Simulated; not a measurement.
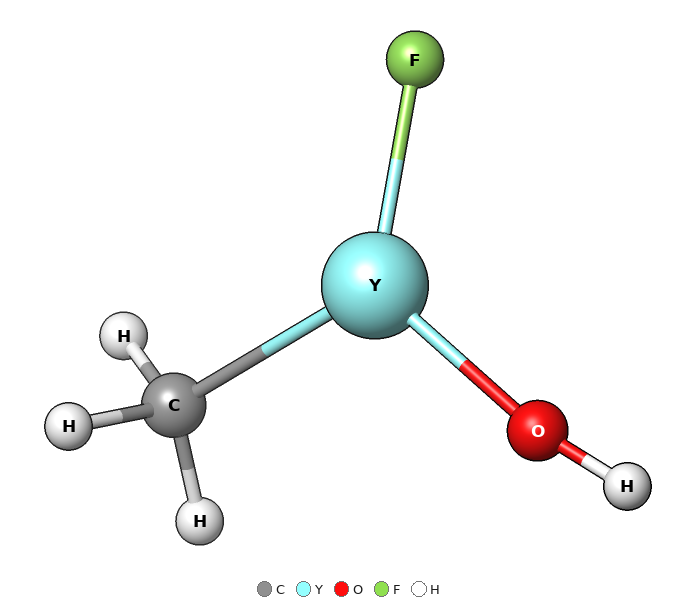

Simulated data, not a measurement (program: the program).

A ball-and-stick model of a molecule.

Charge 0, singlet. Geometry: relaxed with PBE0-D4/def2-TZVP with one coordinate held away from its value at the minimum.

What is the molecular formula?

Answer. CH4FOY, 8 atoms: 1 carbon, 4 hydrogen, 1 fluorine, 1 oxygen and 1 yttrium.

What is its SMILES?

Answer. [CH3][Y]([OH])[F]

How many bonds of each kind are drawn?

Answer. 3 C–H, 1 C–Y, 1 O–Y, 1 F–Y, 1 O–H.

The run behind this (8 atoms in its input) needed 72 s of wall time on 4 threads (processor not recorded). The program was a development build.
